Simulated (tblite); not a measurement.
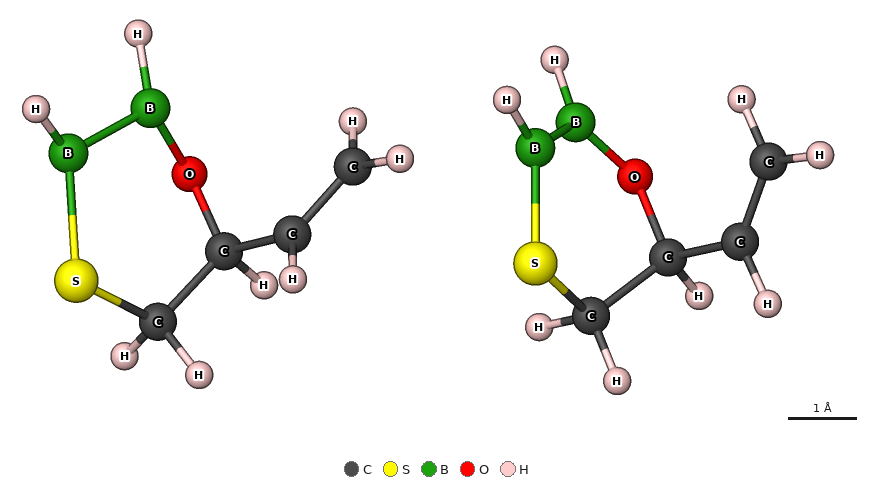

Two geometries of C$_{4}$H$_{8}$B$_{2}$OS, drawn at one scale. One is the start of a relaxation, the other its converged end. Style: ball-and-stick. Shown face on.

The calculation used tblite, GFN2-xTB geometry optimisation, gas phase. 

Which one is relaxed?

Answer. The right one is the relaxed one. The largest move after the best rigid fit is that of an H atom, 1.15 Å. By element the largest moves are H 1.15 Å, C 0.51 Å, B 0.50 Å, S 0.50 Å, O 0.18 Å. Among the contacts that change: B–S 1.909 → 1.758 Å, B–O 1.479 → 1.344 Å, C–H 1.131 → 1.088 Å, C–O 1.367 → 1.410 Å. Bond angles that change, for instance: B–B–H 116.3° → 126.9°, B–B–H 119.0° → 129.6°, B–B–O 112.7° → 121.6°. Groups turn about C–C by about 45°, C–O by about 25°. After 115 geometry steps the energy has fallen by 34.9 kcal/mol. Cost: 0.78 s on 1 thread of Arm Neoverse V1, on a shared host.
